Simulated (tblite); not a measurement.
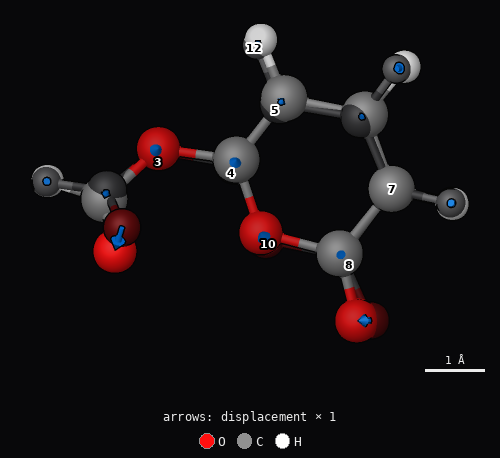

This is a relaxation of C6H4O4. The starting structure is drawn faded, the final one solid; blue arrows show the displacements, at their true length. The two geometries are superimposed by the best rigid fit.

A ball-and-stick model, seen face on.

Method: tblite 0.8.0, GFN2-xTB geometry optimisation, gas phase. 

Atoms of which element are displaced furthest, and by how much?

Oxygen: up to 0.54 Å, against 0.26 Å for hydrogen.

Describe the change and its energy.

The largest move after the best rigid fit is that of an O atom, 0.54 Å. By element the largest moves are O 0.54 Å, H 0.26 Å, C 0.22 Å. Some distances before and after: C–O 1.405 → 1.324 Å, C–O 1.410 → 1.367 Å, C–O 1.360 → 1.401 Å, C–O 1.222 → 1.184 Å. Among the angles between lasting bonds that change: C–O–C 111.6° → 121.1°, C–C–O 119.9° → 127.5°, O–C–O 123.0° → 117.5°. Among other motions, torsion angles change about C–O by about 25°. After 68 geometry steps the energy has fallen by 9.13 kcal/mol.

Timing: the GFN2-xTB geometry optimisation behind this (14 atoms in its input) needed 0.42 s of wall time on one thread of Arm Neoverse V1, with a peak memory of 0.18 GiB. The host was shared with other jobs.
